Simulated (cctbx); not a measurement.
# Bonding in the diffraction of TiB₂

TiB₂ (space group P6/mmm, No. 191), a = 3.033 Å and c = 3.223 Å. Static structure factors of the conventional cell, from a PBE density from GPAW (a 550 eV cutoff and 9 × 9 × 7 k-points), are set against those of free spherical atoms at the same places. The geometry is the one relaxed with PBE. The right panel gives the relative changes of the structure factors for X-rays and for electrons, without the weakest reflections.

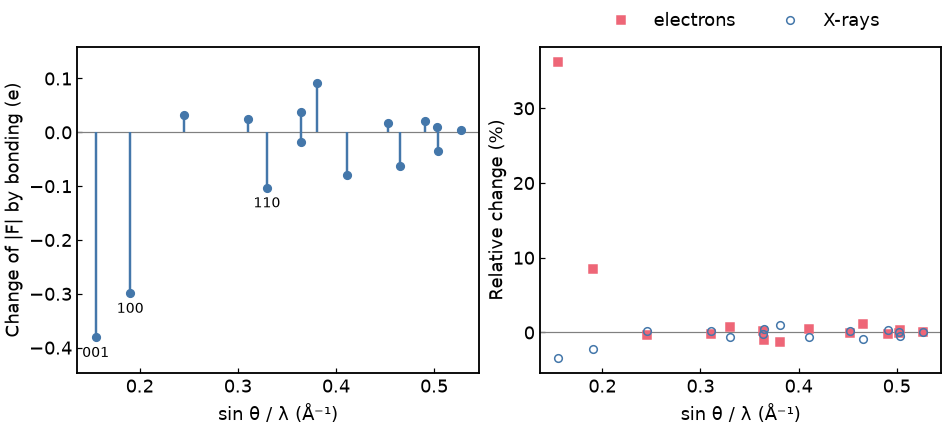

Among the reflections shown the largest change is on 001: |F| goes from 10.95 to 10.57 e, a change of −3.5 %. Past 0.33 Å⁻¹ no reflection shown changes by more than 0.11 e. Bonding rearranges the outer electrons, which are spread out and therefore scatter to small angles alone. Electrons feel the nuclei and the electrons together, and at low angles the two nearly cancel, so the same change of density weighs more: for electrons the structure factor of 001 changes by 36.2 %, for X-rays by −3.5 %.

Values given without a source come from calculations.

Wall times in the study that this comes from, which may hold more runs than are used here (TiB2), all on 1 thread of Intel Xeon at 2.80GHz (Skylake/Cascade Lake), shared host:

| program | run | level | atoms | k-mesh | cutoff | wall time |
| --- | --- | --- | --- | --- | --- | --- |
| GPAW | SCF and density | PBE | 3 | 9×9×7 | 550 eV | 32 s |
| cctbx | structure factors | – | – | – | – | 0.37 s |

Each time is that of one step. Some steps read the files of earlier runs, which need not all be listed here.
